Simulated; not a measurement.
```yaml
atoms:
  - { symbol: B, position_ang: [-0.1200, -0.1363, -0.0361] }
  - { symbol: F, position_ang: [-0.2149, -0.8844, 1.0937] }
  - { symbol: O, position_ang: [1.0923, -0.1222, -0.6771] }
  - { symbol: H, position_ang: [1.7556, -0.6061, -0.1724] }
  - { symbol: H, position_ang: [-1.1173, 0.1154, -0.6628] }
  - { symbol: O, position_ang: [-0.0221, 1.6431, 0.9469] }
  - { symbol: H, position_ang: [0.8453, 1.9536, 0.6564] }
  - { symbol: H, position_ang: [0.0931, 1.3815, 1.8699] }
```

The calculation used RKS PBE0-D4/def2-SVP.

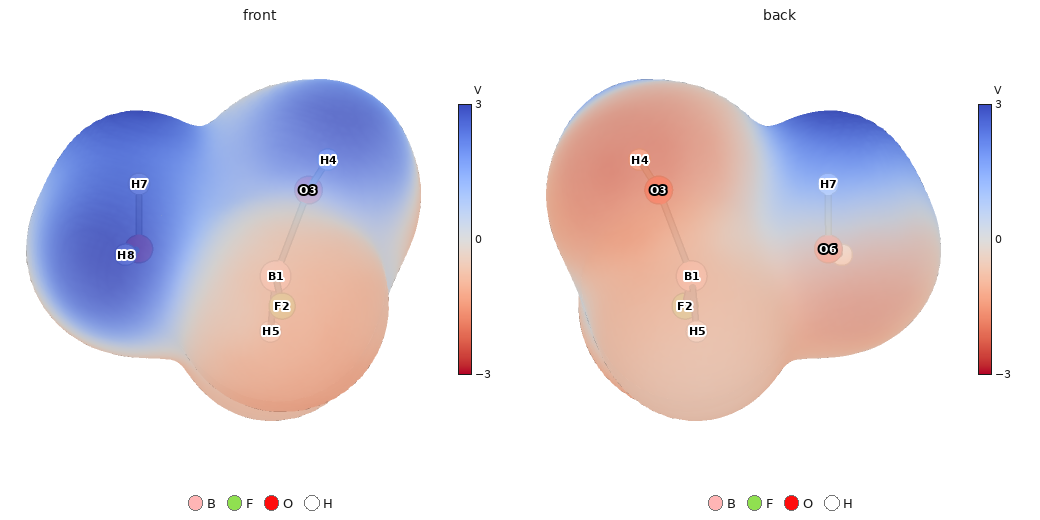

BFH$_{2}$O···H$_{2}$O. The electrostatic potential painted on the density surface at 0.002 e/bohr³, seen from the front and from behind; red is negative and blue positive.

Where is the surface potential most negative and most positive?

Answer. The most negative region (about −1.6 V) lies over O3, the most positive (about +2.8 V) over H7 and H8. O3 is a likely acceptor of a hydrogen bond.

Run time: the PBE0-D4/def2-SVP relaxation behind this (8 atoms in its input) took 33 s on one thread of Arm Neoverse V2, with a peak memory of 0.14 GiB. The host was shared with other jobs. The program was a development build.
